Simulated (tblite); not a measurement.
## C$_{3}$H$_{8}$Ge: saddle-point search

C$_{3}$H$_{8}$Ge, computed with GFN2-xTB saddle search (eigenvector following) and harmonic vibrations, gas phase (tblite 0.8.0).

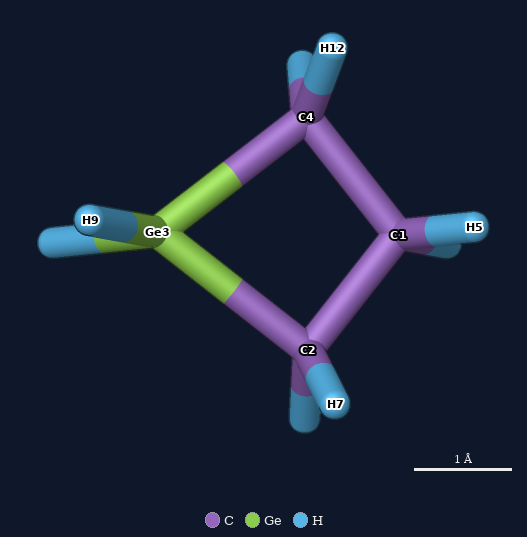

*The structure as given in the input (stick view, seen at a tilt; atoms are numbered from 1 in the order of the input). Sticks mark near contacts.*

Bond lengths as drawn: C–C 1.55 Å, C–Ge 1.99 Å, C–H 1.09 Å and Ge–H 1.51 Å.

**Input file**
```
{"job": {"xc": "GFN2-xTB", "basis": "xTB", "kind": "saddle"}, "charge": 0, "multiplicity": 1}
C     -1.100965     0.122513    -0.145123
C     -0.311328    -1.168851     0.171558
Ge     1.400886    -0.157223     0.172717
C      0.003363     1.202763    -0.216247
H     -1.639955     0.039726    -1.088065
H     -1.836153     0.345465     0.627386
H     -0.429983    -1.934777    -0.591919
H     -0.597703    -1.609423     1.124320
H      2.435341    -0.463396    -0.885368
H      2.144794    -0.044536     1.482850
H     -0.122098     1.978739     0.536267
H      0.053801     1.689000    -1.188376
```

The first line tells a small driver script what to run in tblite; the rest is the geometry in Å.

Hardware: 1 CPU thread, shared host.

Launch command:
```bash
OMP_NUM_THREADS=1 python <driver script> task.json out
```

**Log**
```
step      E/eV     max force
  0    -336.83216   0.0351
  1    -336.83273   0.0050
  2    -336.83273   0.0000
lowest wavenumbers (cm-1): -105.8 363.9 418.9 439.5 561.5 600.2
```

**Trajectory as extended XYZ (Å, eV, eV/Å), 3 frames, from step=0 to step=2**
```
12
Properties=species:S:1:pos:R:3:forces:R:3 step=0 energy=-336.83216
C    -1.1010    0.1225   -0.1451   -0.0200  -0.0070  -0.0280
C    -0.3113   -1.1689    0.1716   -0.0100   0.0070   0.0200
Ge    1.4009   -0.1572    0.1727   -0.0070  -0.0030   0.0040
C     0.0034    1.2028   -0.2162   -0.0120  -0.0060   0.0190
H    -1.6400    0.0397   -1.0881    0.0080  -0.0030  -0.0180
H    -1.8362    0.3455    0.6274    0.0190   0.0040   0.0150
H    -0.4300   -1.9348   -0.5919    0.0150   0.0090  -0.0130
H    -0.5977   -1.6094    1.1243    0.0010  -0.0080   0.0120
H     2.4353   -0.4634   -0.8854   -0.0100  -0.0040  -0.0080
H     2.1448   -0.0445    1.4828    0.0080   0.0000  -0.0010
H    -0.1221    1.9787    0.5363    0.0010   0.0110  -0.0080
H     0.0538    1.6890   -1.1884    0.0080  -0.0020   0.0070
12
Properties=species:S:1:pos:R:3:forces:R:3 step=1 energy=-336.83273
C    -1.1021    0.1226   -0.1439    0.0000   0.0000   0.0000
C    -0.3120   -1.1684    0.1741   -0.0020  -0.0040  -0.0010
Ge    1.3990   -0.1556    0.1826    0.0010   0.0000   0.0000
C     0.0025    1.2028   -0.2144    0.0000   0.0020   0.0000
H    -1.6420    0.0398   -1.0865    0.0000   0.0000   0.0000
H    -1.8325    0.3467    0.6326    0.0000   0.0000   0.0000
H    -0.4165   -1.9265   -0.5996    0.0000   0.0030   0.0040
H    -0.6068   -1.6195    1.1195    0.0010   0.0010  -0.0030
H     2.4197   -0.4664   -0.8875   -0.0010   0.0000   0.0010
H     2.1573   -0.0428    1.4848    0.0000   0.0000  -0.0010
H    -0.1285    1.9870    0.5287    0.0000  -0.0020  -0.0020
H     0.0618    1.6803   -1.1905    0.0000  -0.0010   0.0020
12
Properties=species:S:1:pos:R:3:forces:R:3 step=2 energy=-336.83273
C    -1.1021    0.1226   -0.1438    0.0000   0.0000   0.0000
C    -0.3120   -1.1684    0.1740    0.0000   0.0000   0.0000
Ge    1.3990   -0.1556    0.1826    0.0000   0.0000   0.0000
C     0.0025    1.2028   -0.2145    0.0000   0.0000   0.0000
H    -1.6422    0.0398   -1.0863    0.0000   0.0000   0.0000
H    -1.8323    0.3467    0.6329    0.0000   0.0000   0.0000
H    -0.4165   -1.9264   -0.5997    0.0000   0.0000   0.0000
H    -0.6067   -1.6197    1.1193    0.0000   0.0000   0.0000
H     2.4198   -0.4663   -0.8872    0.0000   0.0000   0.0000
H     2.1571   -0.0428    1.4848    0.0000   0.0000   0.0000
H    -0.1284    1.9871    0.5284    0.0000   0.0000   0.0000
H     0.0618    1.6801   -1.1905    0.0000   0.0000   0.0000
```

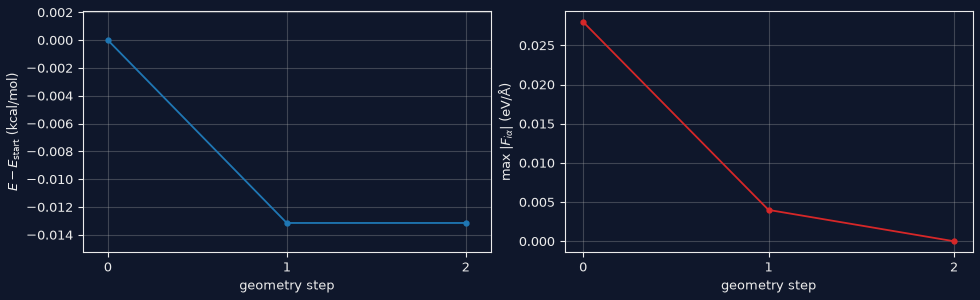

*Progress of the saddle-point search, step by step (steps are counted from 0).*

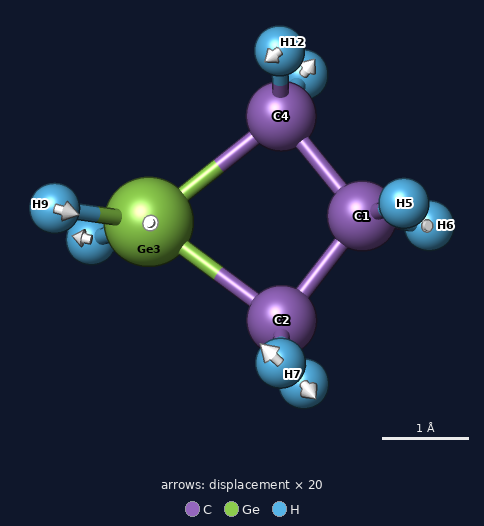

*The starting structure with the displacements as white arrows, magnified 20 times (ball-and-stick view, seen at a tilt). The two geometries are laid on each other by the best rigid fit.*

Over 2 geometry steps the energy falls by 0.01 kcal/mol. The largest force component goes from 0.028 to under 0.0001 eV/Å. H7 moves most after the best rigid fit: 0.018 Å. By element the largest moves are H 0.018 Å, Ge 0.010 Å, C 0.003 Å. (Atoms are counted from 1 in the order of the input.)

**Results in brief**

```json
{"quantity": "outcome", "value": "converged"}
{"quantity": "total energy", "value": "−336.8327 eV"}
{"quantity": "point group", "value": "C2v"}
{"quantity": "wall time", "value": "0.75 s"}
{"quantity": "peak memory", "value": "0.19 GiB"}
```

Hardware used: one thread of AMD EPYC 7R13. The machine was shared with other jobs.
